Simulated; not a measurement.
# K3Cl: one candidate structure

Aim: relax K3Cl from this start, TiAl3 (D0_22) type (I4/mmm, No. 139), and see where it ends.

Method: DFT PBE, scalar-relativistic, plane waves, PAW.

## 1. Starting point

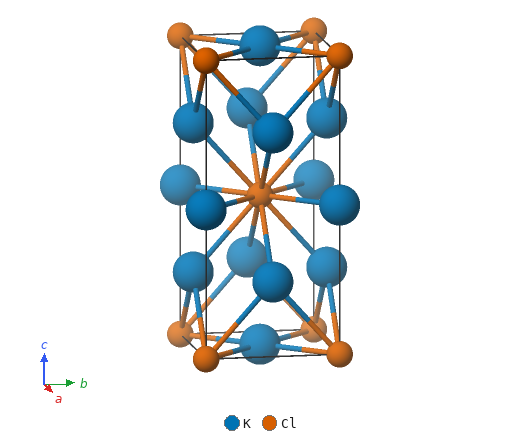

Start, viewed slightly off an axis; potassium blue, chlorine orange. Atoms on the faces are drawn again on the opposite ones. The cell drawn here is the conventional one.

Coordinates:

```
K Cl
1.0
    -2.48072    2.48072    5.54136
     2.48072   -2.48072    5.54136
     2.48072    2.48072   -5.54136
K Cl
3 1
Direct
  0.50000 0.50000 0.00000
  0.25000 0.75000 0.50000
  0.75000 0.25000 0.50000
  0.00000 0.00000 0.00000
```

## 2. Quick check of gap, pressure and forces

input.yaml

```yaml
crystal:
  lattice:
    - [-2.4807249909, 2.4807249909, 5.54135972]
    - [2.4807249909, -2.4807249909, 5.54135972]
    - [2.4807249909, 2.4807249909, -5.54135972]
  atoms:
    - { symbol: K, position: [0.5, 0.5, 0.0] }
    - { symbol: K, position: [0.25, 0.75, 0.5] }
    - { symbol: K, position: [0.75, 0.25, 0.5] }
    - { symbol: Cl, position: [0.0, 0.0, 0.0] }
basis:
  ecutwfc: 420
kpoints:
  mp_grid: { grid: [6, 6, 6] }
hamiltonian:
  xc: pbe
scf:
  occupations: { method: gaussian, width: 0.1 }
  lower_state_search: "off"
output:
  forces: true
  stress: true
  eigenvalues: true
```

Launch:

```
$ dft run input.yaml --threads 1 --pin off --max-ram 2560MiB --backend cpu --events-out ev --progress --plain --runs-dir out
```

The log of the run, cut to the lines that bear on the results:

```text
Warning: RAYON_NUM_THREADS=1 ignored (pool sized by the plan → 1); use --threads N
[...]
Pseudopotentials: kind: paw
Pseudopotential: K, paw, valence charge 9, recommended cutoff 420 eV (normal), K.paw
Pseudopotential: Cl, paw, valence charge 7, recommended cutoff 420 eV (normal), Cl.paw
Functional definition: PBE
[...]
Crystal: 4 atoms, lattice volume = 136.406 Å³
Basis set: ecut = 420 eV, 2607 PW (Γ), exchange–correlation on 90×90×90 points (8 copies of the dense FFT grid, shifted against one another)
Bands: 21, of which v1, the nominal top of the filled ones, is band 17 counted from 1 (16 counted from 0)
Symmetry: 16 space group operations
Space group: I4/mmm (ITA 139), of the structure as read, at distance tolerance 5.1e-5 Å
k-points: 30 of 216
[...]
SCF iter   1: F=—  HF=-5694.549040 eV  |F-HF|=—  |Δ(HF+E_count)|=         —  Δρ=2.33e-3  dr2=1.22e-2  ethr=1.77e-3  ⟨swp⟩=6.3  Hψ=3017  notcnv=0
[...]
SCF iter   8: F=-5694.547930 eV  HF=-5694.547930 eV  |F-HF|=1.16e-9  |Δ(HF+E_count)|=   9.15e-9  Δρ=1.96e-6  dr2=1.10e-8  ethr=2.94e-10  ⟨swp⟩=4.6  Hψ=2217  notcnv=0
[...]
SCF converged after 8 iterations
Free energy (F): -5694.547930 eV
[...]
E sigma→0 (E₀):  -5694.542584 eV
Entropy (-TS):   -0.010693 eV (-2.673 meV/atom)
Fermi energy:    6.113811 eV
[...]
--- Forces (eV/Å), atoms counted from 1 ---
  atom   1  K     -0.00000000     0.00000000    -0.00000000
  atom   2  K      0.00000000    -0.00000000     0.00000000
  atom   3  K     -0.00000000    -0.00000000     0.00000000
  atom   4  Cl    -0.00000000     0.00000000     0.00000000
[...]
--- Stress (GPa, compression-positive) ---
        4.312281      -0.000000       0.000000
       -0.000000       4.312281      -0.000000
       -0.000000      -0.000000       5.349681
  P = ⅓ Tr σ = 4.6581 GPa (46.581 kbar)
--- Band table (eV; the first three rows and the last of 30) ---
  k-point 0: bands = ["-26.6046", "-26.5145", "-26.4865", "-10.6623", "-10.3270", "-10.2684", "-10.2684", "-10.0586", "-10.0586", "-10.0047", "-9.8699", "-9.8184", "-9.8184", "0.9161", "0.9923", "0.9923", "3.7463", "6.9353", "6.9448", "7.9574", "8.3666"]
[...]
```

Wall time 4.8 s (1 thread of Arm Neoverse V1, shared host); peak memory 0.4 GiB.

The probe gives pressure 4.7 GPa, largest force 0.00 eV/Å, gap on this mesh none (metal). With stress or forces this large, a rough relaxation on a coarse mesh goes ahead of the careful one.

## 3. Rough relaxation on the coarse mesh

input.yaml: that of step 2 with these lines changed.

```diff
@@ -23 +23,6 @@
   eigenvalues: true
+relax:
+  adjacent_minimum: "off"
+  f_tol: 0.04
+  max_steps: 70
+  cell: { stress_tol: 0.4 }
```

Launch:

```
$ dft run input.yaml --threads 1 --pin off --max-ram 2560MiB --backend cpu --events-out ev --progress --plain --runs-dir out
```

The log of the run:

```text
Warning: RAYON_NUM_THREADS=1 ignored (pool sized by the plan → 1); use --threads N
Engine: dft, aarch64-unknown-linux-gnu
[... 4 set-up lines as earlier in the session ...]
  parameter kappa = 0.804
  parameter beta = 0.06672455060314922
  exchange = pbe_x(kappa = kappa, mu = beta*pi^2/3)
  correlation = pbe_c(beta = beta)
Crystal: 4 atoms, lattice volume = 136.406 Å³
Basis set: ecut = 420 eV, 2607 PW (Γ), exchange–correlation on 90×90×90 points (8 copies of the dense FFT grid, shifted against one another)
Bands: 21, of which v1, the nominal top of the filled ones, is band 17 counted from 1 (16 counted from 0)
[... 2 set-up lines as earlier in the session ...]
k-points: 30 of 216
Non-local potential: K, projectors of the file, l = 0: 3, l = 1: 2, l = 2: 2
Non-local potential: Cl, projectors of the file, l = 0: 2, l = 1: 2, l = 2: 2
PAW form: soft (Blöchl's): semilocal exchange-correlation on the pseudo side does not see the compensation charge
PAW one-centre angular grid: K, 110 points (default); XC on 64 Gauss nodes
PAW one-centre angular grid: Cl, 110 points (default); XC on 64 Gauss nodes
Initial density: superposition of atomic densities (neutral atoms: chi_scale 0, normalization atom), corrected by the library's trained network
Initial wavefunctions: pseudopotential atomic-orbital guess
Functional: x = pbe(κ = 0.804, μ = 0.2195149727645171), c = pbe(β = 0.06672455060314922)
SCF iter   1: F=—  HF=-5694.549040 eV  |F-HF|=—  |Δ(HF+E_count)|=         —  Δρ=2.33e-3  dr2=1.22e-2  ethr=1.77e-3  ⟨swp⟩=6.3  Hψ=3017  notcnv=0
preconditioner: auto → Kerker (q_TF=auto, 2.164 Å⁻¹)  [metal: Δε(μ)=0.011 eV  Ē_g=5.597 eV  σ=0.100 eV  W_gap=0.06  n_scr=30 (ndim 8)  ℏωp=9.0 eV  f_vac=0.000  D(μ)=2.16/eV (n_scr^D=10)]
SCF iter   2: F=—  HF=-5694.547311 eV  |F-HF|=—  |Δ(HF+E_count)|=   1.73e-3  Δρ=1.34e-3  dr2=4.82e-3  ethr=3.58e-5  ⟨swp⟩=2.2  Hψ=1207  notcnv=0
SCF iter   3: F=—  HF=-5694.547810 eV  |F-HF|=—  |Δ(HF+E_count)|=   5.00e-4  Δρ=5.44e-4  dr2=8.57e-4  ethr=1.42e-5  ⟨swp⟩=2.9  Hψ=1090  notcnv=0
SCF iter   4: F=—  HF=-5694.547921 eV  |F-HF|=—  |Δ(HF+E_count)|=   1.10e-4  Δρ=1.19e-4  dr2=3.03e-5  ethr=2.52e-6  ⟨swp⟩=2.9  Hψ=1048  notcnv=0
SCF iter   5: F=—  HF=-5694.547929 eV  |F-HF|=—  |Δ(HF+E_count)|=   7.78e-6  Δρ=4.06e-5  dr2=5.92e-6  ethr=8.92e-8  ⟨swp⟩=2.1  Hψ=777  notcnv=0
SCF iter   6: F=—  HF=-5694.547930 eV  |F-HF|=—  |Δ(HF+E_count)|=   1.93e-6  Δρ=1.44e-5  dr2=1.41e-6  ethr=1.74e-8  ⟨swp⟩=2.0  Hψ=744  notcnv=0
SCF iter   7: F=—  HF=-5694.547930 eV  |F-HF|=—  |Δ(HF+E_count)|=   2.50e-7  Δρ=4.98e-6  dr2=1.31e-7  ethr=4.16e-9  ⟨swp⟩=2.0  Hψ=745  notcnv=0
SCF iter   8: F=-5694.547930 eV  HF=-5694.547930 eV  |F-HF|=1.17e-9  |Δ(HF+E_count)|=   9.14e-9  Δρ=1.96e-6  dr2=1.10e-8  ethr=2.94e-10  ⟨swp⟩=4.6  Hψ=2217  notcnv=0
SCF 1 converged in 8 iterations: F = -5694.547930 eV  dr2 = 1.10e-8
relax step   1: F+E_penalty+E_count = -5694.54793021 eV  Δ(F+E_penalty+E_count) = +0.000e0 eV  max|allowed force component| = 4.120e-18 eV/Å  Δτ_max = 0.0000 Å  P = +4.658 GPa  Ω = 136.406 Å³  (8 SCF iters, dr2 threshold 1.00e-7 eV, accepted)
Crystal: 4 atoms, lattice volume = 154.123 Å³
Basis set: ecut = 420 eV, 3019 PW (Γ), exchange–correlation on 90×90×90 points (8 copies of the dense FFT grid, shifted against one another)
Initial density: handed on by an earlier stage of this run
Initial wavefunctions: those handed on with the density
iter 1 solved again at ethr=4.73e-4 eV; its pass at ethr=3.10e-3 eV (dr2=1.61e-1 eV) is discarded
SCF iter   1: F=—  HF=-5695.004133 eV  |F-HF|=—  |Δ(HF+E_count)|=         —  Δρ=5.23e-3  dr2=1.64e-1  ethr=4.73e-4  ⟨swp⟩=1.0  Hψ=3559  notcnv=0
preconditioner: auto → Kerker (q_TF=auto, 2.121 Å⁻¹)  [metal: Δε(μ)=0.018 eV  Ē_g=5.607 eV  σ=0.100 eV  W_gap=0.10  n_scr=30 (ndim 8)  ℏωp=8.5 eV  f_vac=0.007  D(μ)=2.48/eV (n_scr^D=10)]
SCF iter   2: F=—  HF=-5694.972360 eV  |F-HF|=—  |Δ(HF+E_count)|=   3.18e-2  Δρ=2.96e-3  dr2=7.27e-2  ethr=4.73e-4  ⟨swp⟩=1.9  Hψ=685  notcnv=0
SCF iter   3: F=—  HF=-5694.948444 eV  |F-HF|=—  |Δ(HF+E_count)|=   2.39e-2  Δρ=1.31e-3  dr2=1.36e-2  ethr=2.14e-4  ⟨swp⟩=1.7  Hψ=859  notcnv=0
SCF iter   4: F=—  HF=-5694.943637 eV  |F-HF|=—  |Δ(HF+E_count)|=   4.81e-3  Δρ=4.32e-4  dr2=5.59e-4  ethr=4.01e-5  ⟨swp⟩=2.0  Hψ=756  notcnv=0
SCF iter   5: F=—  HF=-5694.943864 eV  |F-HF|=—  |Δ(HF+E_count)|=   2.27e-4  Δρ=1.00e-4  dr2=4.01e-5  ethr=1.64e-6  ⟨swp⟩=2.9  Hψ=1046  notcnv=0
SCF iter   6: F=—  HF=-5694.943873 eV  |F-HF|=—  |Δ(HF+E_count)|=   9.55e-6  Δρ=4.15e-5  dr2=6.97e-6  ethr=1.18e-7  ⟨swp⟩=2.0  Hψ=765  notcnv=0
SCF iter   7: F=-5694.943876 eV  HF=-5694.943876 eV  |F-HF|=1.87e-7  |Δ(HF+E_count)|=   2.64e-6  Δρ=1.07e-5  dr2=3.56e-7  ethr=1.18e-9  ⟨swp⟩=5.1  Hψ=3202  notcnv=0
SCF 2 converged in 7 iterations: F = -5694.943876 eV  dr2 = 3.56e-7
relax step   2: F+E_penalty+E_count = -5694.94387628 eV  Δ(F+E_penalty+E_count) = -3.959e-1 eV  max|allowed force component| = 2.819e-18 eV/Å  Δτ_max = 0.0000 Å  P = +2.573 GPa  Ω = 154.123 Å³  energy of the carried Pulay correction = -2.667e-4 eV  (7 SCF iters, dr2 threshold 4.00e-7 eV, accepted)
Crystal: 4 atoms, lattice volume = 171.894 Å³
Basis set: ecut = 420 eV, 3341 PW (Γ), exchange–correlation on 90×90×90 points (8 copies of the dense FFT grid, shifted against one another)
iter 1 solved again at ethr=3.60e-4 eV; its pass at ethr=3.10e-3 eV (dr2=1.22e-1 eV) is discarded
SCF iter   1: F=—  HF=-5695.203110 eV  |F-HF|=—  |Δ(HF+E_count)|=         —  Δρ=4.37e-3  dr2=1.24e-1  ethr=3.60e-4  ⟨swp⟩=1.0  Hψ=3598  notcnv=0
preconditioner: auto → LDOS  [metal: Δε(μ)=0.036 eV  Ē_g=5.250 eV  σ=0.100 eV  W_gap=0.20  n_scr=32 (ndim 8)  ℏωp=8.0 eV  f_vac=0.015  D(μ)=2.93/eV (n_scr^D=14)  β→1.0]
SCF iter   2: F=—  HF=-5695.160198 eV  |F-HF|=—  |Δ(HF+E_count)|=   4.29e-2  Δρ=1.79e-3  dr2=1.14e-2  ethr=3.60e-4  ⟨swp⟩=2.1  Hψ=893  notcnv=0
SCF iter   3: F=—  HF=-5695.157683 eV  |F-HF|=—  |Δ(HF+E_count)|=   2.52e-3  Δρ=8.29e-4  dr2=2.53e-3  ethr=3.34e-5  ⟨swp⟩=2.0  Hψ=993  notcnv=0
SCF iter   4: F=—  HF=-5695.157424 eV  |F-HF|=—  |Δ(HF+E_count)|=   2.59e-4  Δρ=2.08e-4  dr2=1.61e-4  ethr=7.45e-6  ⟨swp⟩=2.0  Hψ=766  notcnv=0
SCF iter   5: F=—  HF=-5695.157458 eV  |F-HF|=—  |Δ(HF+E_count)|=   3.47e-5  Δρ=6.99e-5  dr2=1.03e-5  ethr=4.72e-7  ⟨swp⟩=2.4  Hψ=1030  notcnv=0
SCF iter   6: F=—  HF=-5695.157460 eV  |F-HF|=—  |Δ(HF+E_count)|=   1.56e-6  Δρ=2.86e-5  dr2=1.75e-6  ethr=3.04e-8  ⟨swp⟩=2.0  Hψ=1127  notcnv=0
SCF iter   7: F=-5695.157460 eV  HF=-5695.157460 eV  |F-HF|=7.12e-9  |Δ(HF+E_count)|=   1.18e-7  Δρ=7.46e-6  dr2=2.33e-7  ethr=1.18e-9  ⟨swp⟩=6.0  Hψ=2979  notcnv=0
SCF 3 converged in 7 iterations: F = -5695.157460 eV  dr2 = 2.33e-7
relax step   3: F+E_penalty+E_count = -5695.15746004 eV  Δ(F+E_penalty+E_count) = -2.136e-1 eV  max|allowed force component| = 3.469e-18 eV/Å  Δτ_max = 0.0000 Å  P = +1.260 GPa  Ω = 171.894 Å³  energy of the carried Pulay correction = -5.031e-4 eV  (7 SCF iters, dr2 threshold 4.00e-7 eV, accepted)
[... 12 lines left out ...]
relax step   4: F+E_penalty+E_count = -5695.25087760 eV  Δ(F+E_penalty+E_count) = -9.342e-2 eV  max|allowed force component| = 1.952e-18 eV/Å  Δτ_max = 0.0000 Å  P = +0.447 GPa  Ω = 188.318 Å³  energy of the carried Pulay correction = -6.977e-4 eV  (7 SCF iters, dr2 threshold 4.00e-7 eV, accepted)
[... 12 lines left out ...]
relax step   5: F+E_penalty+E_count = -5695.27535052 eV  Δ(F+E_penalty+E_count) = -2.447e-2 eV  max|allowed force component| = 1.735e-18 eV/Å  Δτ_max = 0.0000 Å  P = +0.009 GPa  Ω = 199.812 Å³  energy of the carried Pulay correction = -8.212e-4 eV  (7 SCF iters, dr2 threshold 4.00e-7 eV, accepted)
[... 12 lines left out ...]
relax step   6: F+E_penalty+E_count = -5695.27866677 eV  Δ(F+E_penalty+E_count) = -3.316e-3 eV  max|allowed force component| = 4.337e-19 eV/Å  Δτ_max = 0.0000 Å  P = -0.068 GPa  Ω = 201.871 Å³  energy of the carried Pulay correction = -8.411e-4 eV  (7 SCF iters, accepted)
[... 12 lines left out ...]
relax step   7: F+E_penalty+E_count = -5695.28156377 eV  Δ(F+E_penalty+E_count) = -2.897e-3 eV  max|allowed force component| = 3.253e-19 eV/Å  Δτ_max = 0.0000 Å  P = -0.086 GPa  Ω = 202.022 Å³  energy of the carried Pulay correction = -8.397e-4 eV  (7 SCF iters, accepted)
Basis set: ecut = 420 eV, 3919 PW (Γ), exchange–correlation on 108×108×108 points (8 copies of the dense FFT grid, shifted against one another)
Initial wavefunctions: pseudopotential atomic-orbital guess (no wavefunctions were taken with the density)
iter 1 solved again at ethr=5.10e-7 eV; its pass at ethr=3.10e-3 eV (dr2=1.73e-4 eV) is discarded
SCF iter   1: F=—  HF=-5695.303438 eV  |F-HF|=—  |Δ(HF+E_count)|=         —  Δρ=6.24e-4  dr2=1.45e-4  ethr=5.10e-7  ⟨swp⟩=3.0  Hψ=4802  notcnv=0
preconditioner: auto → LDOS  [metal: Δε(μ)=0.013 eV  Ē_g=4.500 eV  σ=0.100 eV  W_gap=0.08  n_scr=32 (ndim 8)  ℏωp=7.4 eV  f_vac=0.024  D(μ)=2.90/eV (n_scr^D=10)  β→1.0]
SCF iter   2: F=—  HF=-5695.304095 eV  |F-HF|=—  |Δ(HF+E_count)|=   6.57e-4  Δρ=1.28e-4  dr2=2.34e-5  ethr=4.28e-7  ⟨swp⟩=2.0  Hψ=1143  notcnv=0
SCF iter   3: F=—  HF=-5695.304084 eV  |F-HF|=—  |Δ(HF+E_count)|=   1.09e-5  Δρ=2.76e-5  dr2=1.14e-6  ethr=6.88e-8  ⟨swp⟩=2.0  Hψ=1121  notcnv=0
SCF iter   4: F=—  HF=-5695.304147 eV  |F-HF|=—  |Δ(HF+E_count)|=   6.26e-5  Δρ=3.85e-6  dr2=5.76e-8  ethr=3.35e-9  ⟨swp⟩=2.0  Hψ=1117  notcnv=0
SCF iter   5: F=—  HF=-5695.304147 eV  |F-HF|=—  |Δ(HF+E_count)|=   1.42e-8  Δρ=1.46e-6  dr2=1.22e-8  ethr=1.69e-10  ⟨swp⟩=2.8  Hψ=1115  notcnv=0
SCF iter   6: F=-5695.304147 eV  HF=-5695.304147 eV  |F-HF|=8.91e-10  |Δ(HF+E_count)|=  9.83e-10  Δρ=7.36e-7  dr2=1.60e-9  ethr=7.53e-12  ⟨swp⟩=2.7  Hψ=2530  notcnv=0
SCF 8 converged in 6 iterations: F = -5695.304147 eV  dr2 = 1.60e-9
relax step   8: F+E_penalty+E_count = -5695.30414663 eV  Δ(F+E_penalty+E_count) = -2.258e-2 eV  max|allowed force component| = 4.337e-19 eV/Å  Δτ_max = 0.0000 Å  P = +0.096 GPa  Ω = 202.022 Å³  stress off target by 3.26e-1 GPa  SCF on the basis re-selected at this cell (its energy is not comparable with the rows above)  (6 SCF iters)
basis re-selected at this cell: Δ(F+E_penalty+E_count) = -2.258e-2 eV, ΔP = +0.182 GPa vs the last step (what re-selecting the basis moved, of the pressure what is left beyond the Pulay correction that the steps carried, after the strain that the cell walked since its last selection, with what the two solves' SCF thresholds leave and, on support functions, any second-order correction that the steps lacked; it is no measure of the basis error at this ecutwfc). The dense FFT grid was sized anew with the basis: this SCF ran on 54×54×54 points, the steps before it on 45×45×45, so part of this shift can come from that change (see relax.cell in the input reference). This SCF's stress stands 3.26e-1 GPa from its target on what of the cell is left free (relax.cell.stress_tol is 4.00e-1 GPa) and its largest allowed force component is 4.34e-19 eV/Å (relax.f_tol is 4.00e-2 eV/Å): within both
SCF converged after 6 iterations
Free energy (F): -5695.304147 eV
Harris-Foulkes:  -5695.304147 eV  (|F-HF|=8.91e-10)
Internal energy: -5695.289659 eV  (E = F + TS)
E sigma→0 (E₀):  -5695.296903 eV
Entropy (-TS):   -0.014488 eV (-3.622 meV/atom)
Fermi energy:    3.048952 eV
--- Per-component energies (eV) ---
  E_band       = -430.711493
  E_kinetic    = 918.204815
  E_local      = -2351.186029  (includes V_loc(G=0)·N_el)
  E_nonlocal   = 67.572975
  E_hartree    = 815.631125
  E_xc         = -509.875222
  E_vxc        = -612.983425  (∫ρ·V_xc dr)
  E_paw        = -3004.827976  (= ΣΔE_a)
  E_vpaw       = -83.581716  (= ΣTr[D̂ρ^β])
  E_aug_tail   = 0.000080  (compensation charges beyond the density's cutoff)
  E_ewald      = -1630.809426
  E_smearing   = -0.014488  (= −TS)
  E_closure    = 0.000000  (closes the sum)
  Σ components = -5695.304147   (vs F -5695.304147, Δ=0.00e0)
--- Forces (eV/Å), atoms counted from 1 ---
  atom   1  K      0.00000000     0.00000000     0.00000000
  atom   2  K     -0.00000000     0.00000000     0.00000000
  atom   3  K      0.00000000    -0.00000000     0.00000000
  atom   4  Cl     0.00000000     0.00000000    -0.00000000
  max |Σ_I F_I| component: 8.87e-31 eV/Å
--- Stress (GPa, compression-positive) ---
       -0.019446      -0.000000       0.000000
       -0.000000      -0.019446      -0.000000
        0.000000       0.000000       0.325794
  P = ⅓ Tr σ = 0.0956 GPa (0.956 kbar)
--- Band table (eV; the first three rows and the last of 30) ---
  k-point 0: bands = ["-29.3606", "-29.3410", "-29.3263", "-12.9343", "-12.9343", "-12.9117", "-12.8052", "-12.8046", "-12.8046", "-12.7915", "-12.7347", "-12.7347", "-12.1996", "-0.6217", "-0.5743", "-0.5743", "1.1306", "4.0730", "4.4018", "5.6186", "5.7166"]
  k-point 1: bands = ["-29.3564", "-29.3409", "-29.3303", "-12.9484", "-12.8957", "-12.8809", "-12.8280", "-12.8146", "-12.7947", "-12.7927", "-12.7889", "-12.7302", "-12.1881", "-0.6834", "-0.6164", "-0.6136", "1.5357", "4.0585", "4.8051", "5.1674", "5.5267"]
  k-point 2: bands = ["-29.3478", "-29.3410", "-29.3384", "-12.9702", "-12.9125", "-12.8643", "-12.8503", "-12.8135", "-12.8071", "-12.7808", "-12.7720", "-12.7211", "-12.1831", "-0.7673", "-0.6938", "-0.5941", "2.4998", "4.0774", "4.2035", "4.6200", "5.5904"]
  k-point 29: bands = ["-29.3592", "-29.3424", "-29.3263", "-12.9380", "-12.9380", "-12.8632", "-12.8465", "-12.8049", "-12.7985", "-12.7985", "-12.7369", "-12.7369", "-12.1930", "-0.7546", "-0.5700", "-0.5700", "1.9684", "2.7913", "4.3117", "5.1932", "5.6920"]
--- Relaxed structure (7 steps of the walk, 7 accepted, 1 SCFs on fresh bases) ---
  F+E_penalty+E_count = -5695.30414663 eV   max|allowed force component| = 4.337e-19 eV/Å   (the final SCF, on the basis selected at the relaxed cell)
  cell:  # Å, volume = 202.0221 Å³
    - [-2.728967459725063, 2.728967459725063, 6.781756864518314]
    - [2.728967459725063, -2.728967459725063, 6.781756864518314]
    - [2.728967459725063, 2.728967459725063, -6.781756864518314]
  atoms:
    - { symbol: K, position: [0.5, 0.5, -1.203782999764928e-34] }
    - { symbol: K, position: [0.25000000000000006, 0.75, 0.5] }
    - { symbol: K, position: [0.75, 0.25000000000000006, 0.5] }
    - { symbol: Cl, position: [-3.2336482986394066e-36, -1.418256280584635e-34, -1.1736344894322085e-34] }
```

Wall time 49 s (1 thread of Arm Neoverse V1, shared host); peak memory 0.5 GiB.

Relaxation path:

| step | energy from step 1 (eV/cell) | largest force component (eV/Å) | pressure (GPa) | volume (Å³) |
| --- | --- | --- | --- | --- |
| 1 | 0.0000 | 0.0000 | 4.66 | 136.41 |
| 2 | -0.3959 | 0.0000 | 2.57 | 154.12 |
| 3 | -0.6095 | 0.0000 | 1.26 | 171.89 |
| 4 | -0.7029 | 0.0000 | 0.45 | 188.32 |
| 5 | -0.7274 | 0.0000 | 0.01 | 199.81 |
| 6 | -0.7307 | 0.0000 | -0.07 | 201.87 |
| 7 | -0.7336 | 0.0000 | -0.09 | 202.02 |
| 8 | -0.7562 | 0.0000 | 0.10 | 202.02 |

Step 1 is the start. Step 8 repeats the geometry before it on a plane-wave basis chosen anew for that cell, so its energy need not be comparable with the rows above.

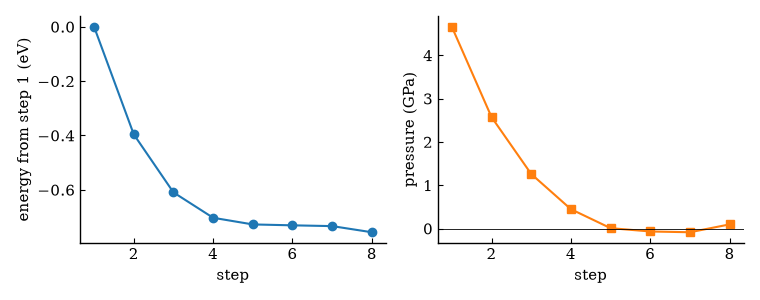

Energy and pressure along the relaxation.

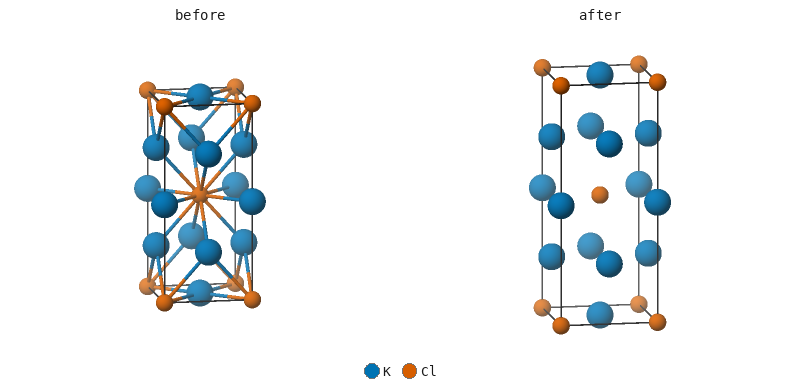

Before and after, at one scale.

Lengths and angles in the start's conventional setting:

|  | before | after | change |
| --- | --- | --- | --- |
| a (Å) | 4.961 | 5.458 | +10.0 % |
| b (Å) | 4.961 | 5.458 | +10.0 % |
| c (Å) | 11.083 | 13.564 | +22.4 % |
| volume (Å³/atom) | 34.10 | 50.51 | +48.1 % |
| shortest distance (Å) | 3.508 | 3.859 | +10.0 % |
| space group (0.01 Å) | I4/mmm | I4/mmm | same |

Forces and stress were held to the start's 16 operations: a distortion of lower symmetry was not tested.

(Continued in part 2 of 2.)
